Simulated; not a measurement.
Input file:

```
crystal:
  periodic: [false, false, false]
  atoms:
    - {symbol: B, position_ang: [-0.574029, 0.783201, -0.169706]}
    - {symbol: O, position_ang: [0.332920, 0.121169, 0.635394]}
    - {symbol: C, position_ang: [0.829971, -1.026809, 0.325249]}
    - {symbol: N, position_ang: [1.306083, -2.051179, 0.100199]}
    - {symbol: H, position_ang: [-0.914580, 0.279115, -1.192332]}
    - {symbol: H, position_ang: [-0.938163, 1.830502, 0.254995]}
basis:
  gaussian: {orbitals: def2-TZVPP}
hamiltonian: {xc: pbe0, dispersion: d4}
output: {orbitals: {seedname: orbitals}}
```

Command:

```sh
dft run in.yaml --threads 2 --pin off --events-out ev --progress --plain --max-ram 4352MiB
```

Geometry: PBE0-D4/def2-TZVP.

The calculation used RKS PBE0-D4/def2-TZVPP.

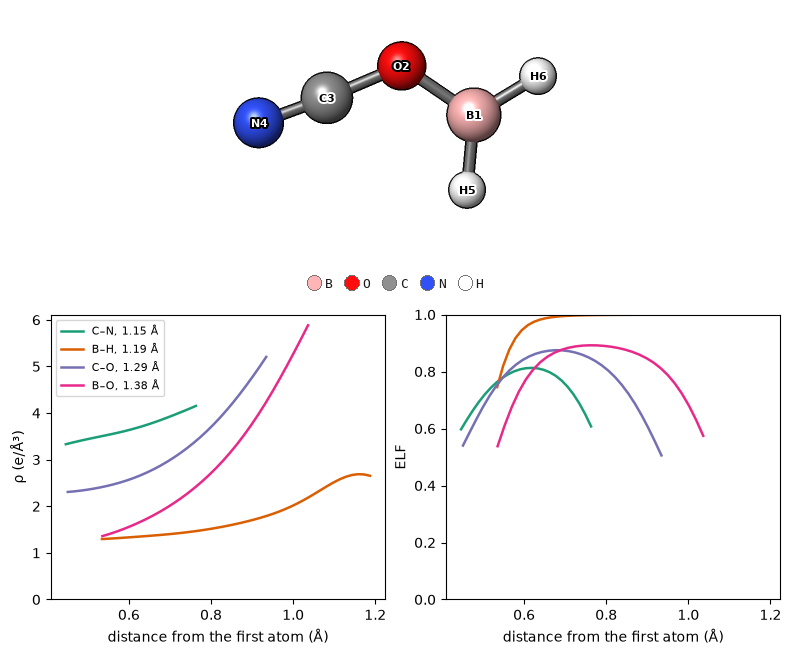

CH2BNO (SMILES BOC#N). Total electron density and ELF along straight lines between neighbouring atoms. The curves leave out the atomic cores. The structure is drawn too.

Q: What can be read from the curves?

A: C–N (1.15 Å): ρ at the midpoint is about 3.6 e/Å³; the ELF peaks at about 0.80 between the atoms; a short, multiple covalent bond.
B–H (1.19 Å): ρ is about 1.3 e/Å³ halfway; the ELF climbs to about 1 towards the hydrogen, as it does in any bond to H (a covalent bond by its length).
C–O (1.29 Å): ρ at the midpoint is about 2.7 e/Å³; the ELF peaks at about 0.90 between the atoms; a polar covalent bond.
B–O (1.38 Å): ρ at the midpoint is about 2 e/Å³; the ELF peaks at about 0.90 between the atoms (a shared but strongly polarised pair).

Cost: the PBE0-D4/def2-TZVPP single point behind this (6 atoms in its input) took 1.6 s (wall time) on 2 threads of Arm Neoverse V1. The host was shared, so the time is rough. The program was a development build.
